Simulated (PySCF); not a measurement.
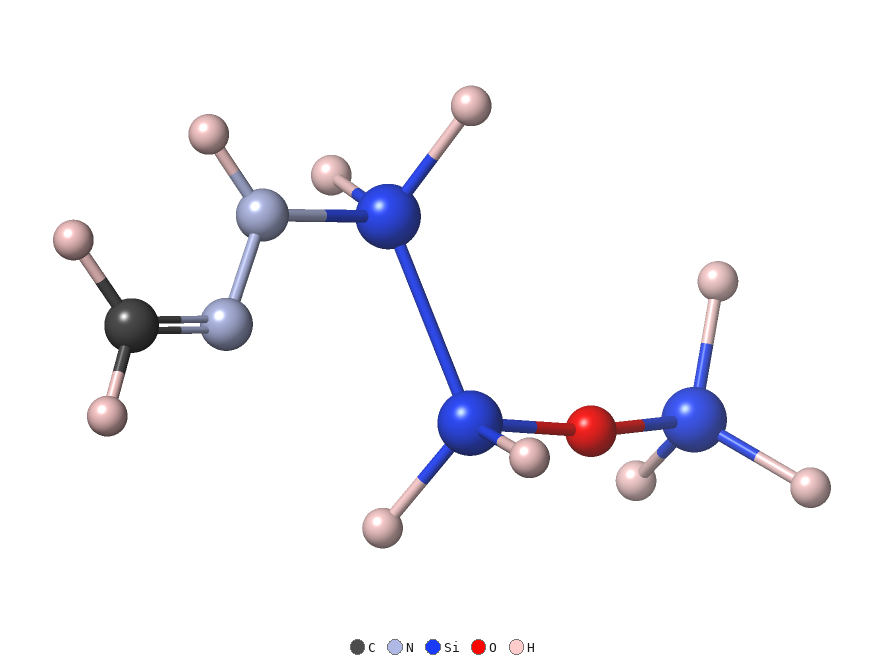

Computed geometry: GFN2-xTB optimisation. No frequency run is at hand to confirm it as a minimum. Level of theory: CAM-B3LYP/def2-SVPD, gas phase (PySCF 2.14.0). Excitations: vertical, linear response.

> Estimate the mean static polarisability.

113.8 bohr³.

> What is the HOMO energy (Kohn–Sham orbital)?

−7.99 eV.

> Give the lowest vertical singlet excitation at this level.

5.45 eV.

> What is the LUMO energy (Kohn–Sham orbital)?

0.35 eV.

The geometry is semi-empirical. Around Si such bond lengths and angles can be off by a tenth of an ångström or more and by several degrees, and values that hang on the shape move with them.

The TDDFT CAM-B3LYP/def2-SVPD run behind this (17 atoms in its input) took 66 s of wall time on one thread of Arm Neoverse V2, with a peak memory of 1 GiB. The host was shared with other jobs, which can slow a run.
